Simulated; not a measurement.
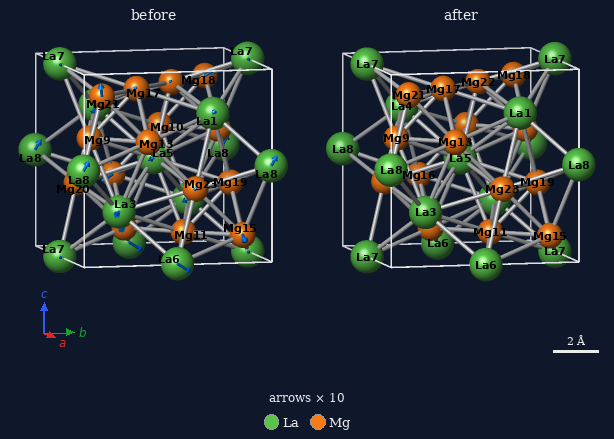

The structure of a defect cell of composition La₈Mg₁₅ before (left) and after (right) a relaxation, at one scale. The blue arrows give the displacements, magnified 10 times.

Style: ball-and-stick. Shown: the cell of the calculation, slightly off an axis.

The atoms of the start lie slightly off their symmetric places, so part of the fall in energy undoes that.

These are results of DFT PBE, scalar-relativistic, plane waves, PAW; settings changed, not measurements.

Input
```yaml
crystal:
  lattice:
    - [0.0, 8.7897353063, 0.0]
    - [0.0, 0.0, 8.7897353063]
    - [8.7897353063, 0.0, 0.0]
  atoms:
    - { symbol: La, position: [0.75, 0.75, 0.75] }
    - { symbol: La, position: [0.2513052074, 0.7474672805, 0.2522087999] }
    - { symbol: La, position: [0.7498146958, 0.2501533629, 0.2537048669] }
    - { symbol: La, position: [0.2509772028, 0.2499913759, 0.7514024893] }
    - { symbol: La, position: [0.5, 0.5, 0.5] }
    - { symbol: La, position: [0.0030549221, 0.4959236436, 0.0055800725] }
    - { symbol: La, position: [0.5053216955, -0.0020322068, 0.0018666612] }
    - { symbol: La, position: [-0.0010347189, -0.0035970624, 0.4996215692] }
    - { symbol: Mg, position: [0.625, 0.125, 0.625] }
    - { symbol: Mg, position: [0.125, 0.625, 0.625] }
    - { symbol: Mg, position: [0.625, 0.625, 0.125] }
    - { symbol: Mg, position: [0.377407326, 0.3733265603, 0.1267173038] }
    - { symbol: Mg, position: [0.875, 0.375, 0.625] }
    - { symbol: Mg, position: [0.375, 0.875, 0.625] }
    - { symbol: Mg, position: [0.8679135336, 0.8778718898, 0.1288662962] }
    - { symbol: Mg, position: [0.1216344345, 0.378301216, 0.3760167753] }
    - { symbol: Mg, position: [0.625, 0.375, 0.875] }
    - { symbol: Mg, position: [0.1254135486, 0.8676986515, 0.8729950625] }
    - { symbol: Mg, position: [0.625, 0.875, 0.375] }
    - { symbol: Mg, position: [0.377150395, 0.1193662705, 0.3679228951] }
    - { symbol: Mg, position: [0.8751284047, 0.1264534951, 0.8704314652] }
    - { symbol: Mg, position: [0.375, 0.625, 0.875] }
    - { symbol: Mg, position: [0.875, 0.625, 0.375] }
basis:
  ecutwfc: 420
  xc_grid: 2
kpoints:
  mp_grid: { grid: [3, 3, 3], shift: [0.0, 0.0, 0.0] }
hamiltonian:
  xc: pbe
scf:
  occupations: { method: gaussian, width: 0.05 }
  eigensolver: { kind: davidson }
output:
  forces: true
  eigenvalues: true
relax:
  adjacent_minimum: "off"
  f_tol: 0.03
  max_steps: 40
```

Run as
```bash
dft run input.yaml --threads 8 --pin off --max-ram 14336MiB --backend cpu --events-out ev --progress --plain --runs-dir out
```

Describe what moved and what it gained.

After 2 geometry steps the energy has fallen by 69.6 meV per cell of the calculation. Largest force component: 0.26 eV/Å at the start, 0.006 eV/Å at the end. The largest moves, 0.091 Å, are those of Mg15 and Mg18. Mg18 goes along [0 2 1]. By element the largest moves are Mg 0.091 Å, La 0.088 Å. The cell doesn't change. Some distances before and after: Mg16–Mg20 3.198 → 3.086 Å, La4–Mg20 3.730 → 3.621 Å, Mg15–Mg18 3.192 → 3.085 Å, La6–Mg15 3.722 → 3.621 Å. The run took 51 s on 8 threads of AMD EPYC 9R45 96-Core Processor (Zen 5), with other jobs on the host, peak memory 3.9 GiB.
